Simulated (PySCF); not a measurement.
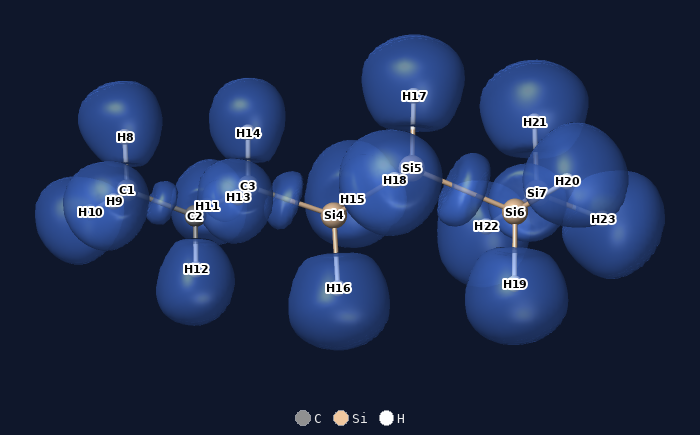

Figure. C3H16Si4. Isosurface of the ELF at 0.8 (blue), seen from one side. Only the valence region is drawn (cores and ρ < 0.01 e/Å³ removed).

Geometry: PBE0-D3(BJ)/def2-SVP.

Method: PySCF, PBE0/pcSseg-1, SCF density, gas phase, non-relativistic.

```xyz
23

C    -4.4669   -0.8443    0.3971
C    -3.0867   -0.3747    0.8320
C    -2.0515   -0.4271   -0.2911
Si   -0.3142    0.1154    0.2192
Si    1.2075    0.0154   -1.5637
Si    3.2939    0.8077   -0.8442
Si    3.9745   -0.4632    1.0064
H    -4.4378   -1.8853    0.0363
H    -4.8588   -0.2219   -0.4233
H    -5.1900   -0.7979    1.2259
H    -2.7397   -0.9882    1.6819
H    -3.1543    0.6569    1.2195
H    -2.3705    0.2090   -1.1362
H    -1.9784   -1.4515   -0.6986
H     0.2027   -0.7650    1.3174
H    -0.3374    1.5180    0.7479
H     1.3648   -1.4070   -2.0118
H     0.7085    0.8144   -2.7296
H     3.1650    2.2428   -0.4337
H     4.3187    0.7182   -1.9330
H     4.0464   -1.9084    0.6265
H     2.9755   -0.3107    2.1091
H     5.3150   -0.0293    1.5082
```

Question: Identify the bonds, lone pairs and shells in this picture.

Answer: The ELF exceeds this value in two regions between bonded C–C atoms (shared pairs), one region between bonded C–Si atoms (shared pairs), three regions between bonded Si–Si atoms (shared pairs) and 16 regions around hydrogen nuclei.

Values along some short contacts:
C–C (1.52 Å): the ELF peaks at about 0.95 between the atoms: a shared electron pair. C–Si (1.89 Å): the ELF peaks at about 0.95 between the atoms (localised, covalent bonding).

Cost: the PBE0/pcSseg-1 NMR shielding run behind this (23 atoms in its input) needed 1.8 min of wall time on one thread of Arm Neoverse N1, with a peak memory of 1.1 GiB. The host was shared with other jobs, which can slow a run.
